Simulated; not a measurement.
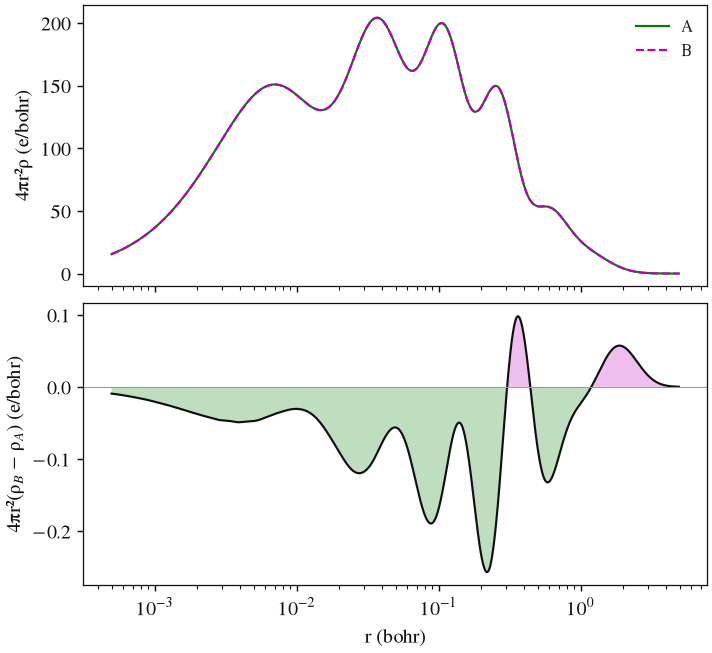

The mendelevium ion Md³⁺ in [Rn] 5f12 was computed by two methods: Slater X-alpha with alpha = 0.58; Slater X-alpha with alpha = 0.614. Both runs are scalar-relativistic and spherical. Computed with the in-house radial solver.

The plot shows both radial densities and the radial density of run B less that of run A; on the logarithmic r axis, areas aren't charges.

A is Slater X-alpha with alpha = 0.614 and B is Slater X-alpha with alpha = 0.58.

**How do the two densities differ?**

B holds 0.084 electrons more than A where the difference is positive (most at r = 0.36 bohr) and as many fewer where it is negative (most at r = 0.22 bohr), out of 98 electrons.

Of two timed runs behind this, the shorter took 0.17 s of wall time and the longer 0.19 s, on one thread (processor not recorded).
